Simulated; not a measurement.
# States layer by layer in Hf₂C(OH)₂ MXene bilayer

The density of states of Hf₂C(OH)₂ MXene bilayer, projected onto the atoms of each layer (r²SCAN-D4, 18 × 18 k-points in the plane). Symbols along the top name the layers, the dashed line is the Fermi level. The brightest or darkest 1 % of values share one colour.

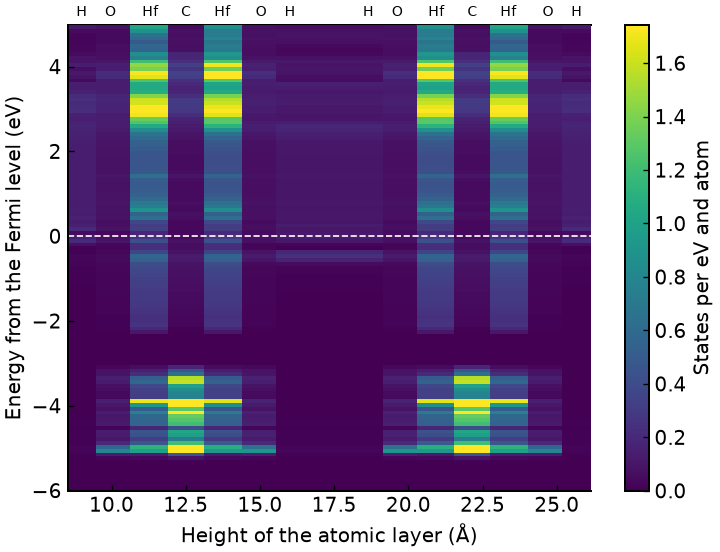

Within 1 eV of the Fermi level the Hf layers at 11.3, 13.7, 20.9 and 23.4 Å have the most states, 0.45 per eV and atom, and several layers, among them the O one at 10.0 Å, the fewest, 0.06. Spin–orbit coupling is left out. Whether such a sheet can be made isn't tested here.

Unless a measurement is named, the values are calculated.

Cost of the run (SCF, bands and DOS, r2SCAN-D4, Hf2H2CO2, 14 atoms, k-mesh 18×18×1, cutoff 500 eV): 1.7 min of wall time on 4 threads of Intel Xeon Platinum 8559C (Emerald Rapids), shared host.
